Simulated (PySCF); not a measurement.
**C4H4O2Si (SMILES C#C[Si](O)(O)C#C): density, localisation and related maps**

```yaml
atoms:
  - { symbol: C, position_ang: [-1.8686, -1.6394, -1.1797] }
  - { symbol: C, position_ang: [-1.2013, -0.7798, -0.6715] }
  - { symbol: Si, position_ang: [-0.1559, 0.5345, 0.1224] }
  - { symbol: O, position_ang: [-0.7008, 0.8849, 1.6252] }
  - { symbol: O, position_ang: [-0.2274, 1.9229, -0.7108] }
  - { symbol: C, position_ang: [1.5944, -0.0800, 0.1436] }
  - { symbol: C, position_ang: [2.7221, -0.4927, 0.1528] }
  - { symbol: H, position_ang: [-2.4554, -2.3872, -1.6307] }
  - { symbol: H, position_ang: [-0.7447, 0.2100, 2.2942] }
  - { symbol: H, position_ang: [-0.6696, 2.6763, -0.3299] }
  - { symbol: H, position_ang: [3.7128, -0.8468, 0.1584] }
```

Geometry: GFN2-xTB.

These are results of PySCF, B3LYP/def2-SVPD, SCF density, gas phase, not measurements.

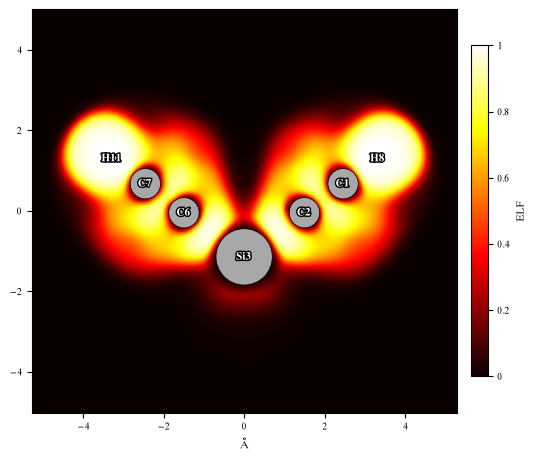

Figure 1. Electron localisation function on the plane of atoms C2, Si3 and C6. Grey discs cover the atomic cores.

**Read the bonding off the picture.**

Atoms in the plane: C, Si and H.
C–C (1.20 Å): the ELF peaks at about 0.85 between the atoms; a multiple bond.
C–Si (1.86 Å): the ELF peaks at about 1 between the atoms, as expected for a covalent bond.
C–H (1.05 Å): the ELF climbs to about 1 towards the hydrogen, as it does in any bond to H; a covalent bond by its length.

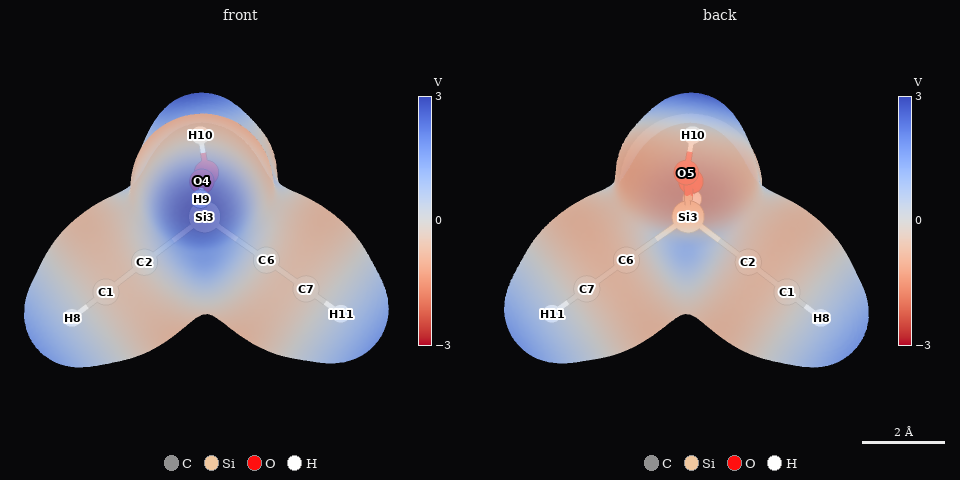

Figure 2. The electrostatic potential painted on the density surface at 0.002 e/bohr³, seen from the front and from behind; the colour scale runs from red (negative) to blue (positive).

**Where is the surface potential most negative and most positive?**

The most negative region (about −1.4 V, or −32 kcal/mol for a unit charge) lies over O5, the most positive (about +2.6 V, or +60 kcal/mol for a unit charge) over H9 and H10. O5 is a likely acceptor of a hydrogen bond.

Cost: the TDDFT B3LYP/def2-SVPD run behind this (11 atoms in its input) took 51 s of wall time on one thread of AMD EPYC, with a peak memory of 0.82 GiB. The host was shared, so the time is rough.
